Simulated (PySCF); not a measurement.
**Si3: frequency calculation**

Si3, computed with UKS-based PBE0, Si def2-TZVP; non-relativistic Hamiltonian; density fitting (PySCF 2.14.0).

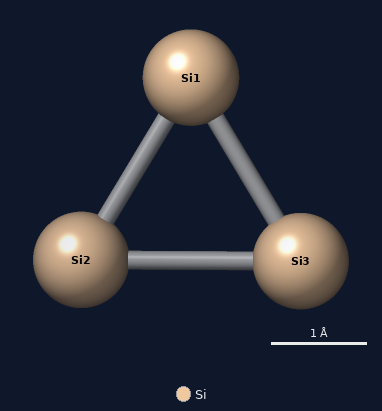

**Figure 1.** The input geometry (ball-and-stick view, seen on its broad side; atoms are numbered from 1 in the order of the input).

**Results in brief**

| quantity | value |
| --- | --- |
| outcome | converged |
| total energy | −868.021962 hartree |
| ⟨S²⟩ | 1.026 |
| HOMO | −6.37 eV |
| LUMO | −3.90 eV |
| zero-point energy | 0.002521 hartree |
| dipole moment | 0.13 D |
| wavenumbers, lowest and highest | 228 and 527 cm⁻¹ |
| hardware | 2 threads of Arm Neoverse V1, 24 GiB of memory available, shared host |
| wall time | 58 s (CPU time 1.9 min) |

**Remarks**

Checks after the run noted: the SCF density has lower symmetry than the nuclear frame; spin contamination. ⟨S²⟩ is 1.03 against 0.00 for a pure state: the solution is spin-contaminated.

**Input file**
```python
from pyscf import gto, scf, dft
mol = gto.M(atom='''
Si    -0.000002    -1.288136    -0.000000
Si     1.157337     0.644066     0.000000
Si    -1.157334     0.644070    -0.000000''',
    basis={'Si': 'def2-TZVP'},
    charge=0, spin=0)
mf = dft.UKS(mol, xc='PBE0')
mf.grids.atom_grid = (75, 302)
aux = {'Si': 'def2-universal-JKFIT'}
mf = mf.density_fit(auxbasis=aux)
mf.conv_tol = 1e-09
mf.diis_space = 10
mf.max_cycle = 60
mf.verbose = 4
mf.kernel()
```

The script is an equivalent of the set-up of the self-consistent field. The run itself was carried out by a driver, which started from the orbitals of the step before it where there was one and computed the further properties.

Run as:
```bash
OMP_NUM_THREADS=2 python axn.py task.json out
```

**What the program printed**
```
init E= -868.021961839654
  alpha nocc = 21  HOMO = -0.234154583538421  LUMO = -0.143145788197577
  beta  nocc = 21  HOMO = -0.234154579546008  LUMO = -0.143145788197577
  HOMO = -0.234154579546  LUMO = -0.143145788198  gap/eV = 2.47648
cycle= 1 E= -868.021961839651  delta_E= 2.5e-12  |g|= 3.47e-06  |ddm|= 7.35e-06
  alpha nocc = 21  HOMO = -0.234154461436257  LUMO = -0.143145969552403
  beta  nocc = 21  HOMO = -0.234154358947453  LUMO = -0.143145969552403
  HOMO = -0.234154358947  LUMO = -0.143145969552  gap/eV = 2.47646
Extra cycle  E= -868.021961839622  delta_E= 2.96e-11  |g|= 6.96e-06  |ddm|= 1.23e-05
converged SCF energy = -868.021961839622  <S^2> = 1.0264037  2S+1 = 2.2595608
```

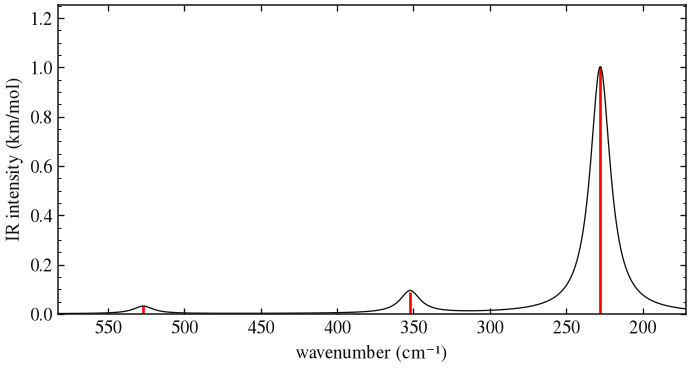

**Figure 2.** Harmonic infrared spectrum, unscaled: sticks (degenerate modes added up, dark ones marked on the axis) with a Lorentzian envelope of 16 cm⁻¹ full width, scaled to the tallest stick. 3 modes from 228 to 527 cm⁻¹, none imaginary. The strongest line is at 228 cm⁻¹ (1.0 km/mol). All modes, in cm⁻¹ (km/mol): 228 (1.0), 352 (0.1), 527 (0.0).
